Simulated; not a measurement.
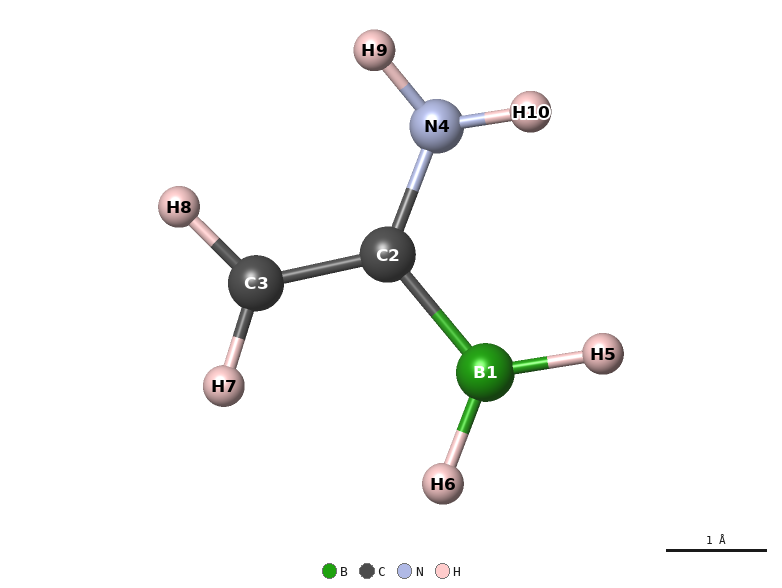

Orthographic view with a scale bar. The geometry was computed by an optimisation with PBE0-D4/def2-TZVP. No frequency run is at hand to confirm it as a minimum.

Give an XYZ file in the frame of the picture: x to the right, y up, z towards the viewer, origin at the mean of the atomic positions.

```xyz
10
C2H6BN
B    0.94  -1.10   0.03
C   -0.04   0.08  -0.07
C   -1.36  -0.20  -0.04
N    0.45   1.37  -0.18
H    2.12  -0.91   0.16
H    0.51  -2.21   0.01
H   -1.69  -1.23  -0.03
H   -2.14   0.56  -0.05
H   -0.18   2.13   0.03
H    1.39   1.52   0.14
```

The PBE0-D4/def2-TZVP run behind this (10 atoms in its input) took 27 s (wall time) on 2 threads of Arm Neoverse V2. The host was shared with other jobs. The program was a development build.
